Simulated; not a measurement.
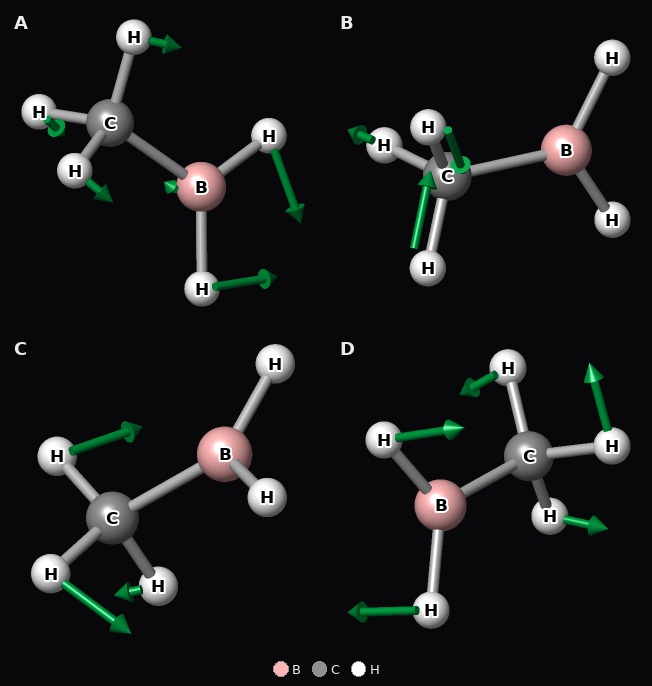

4 normal modes of one molecule or complex, as arrows. Harmonic vibrations computed with RKS PBE0-D4/def2-TZVP at a stationary point of the same level.

Question: Match the panels to the wavenumbers 172 cm⁻¹, 1240 cm⁻¹, 1467 cm⁻¹, 3092 cm⁻¹.

Answer: A: 1240 cm⁻¹, angle bending
B: 3092 cm⁻¹, out-of-phase stretching of 3 C–H bonds
C: 1467 cm⁻¹, H–C–H bending
D: 172 cm⁻¹, a torsion or out-of-plane motion in which bond lengths and bond angles hardly change

The PBE0-D4/def2-TZVP vibrational analysis behind this (7 atoms in its input) took 28 s (wall time) on 4 threads of Intel Xeon at 2.5 GHz. The host was shared, and the program was a development build.
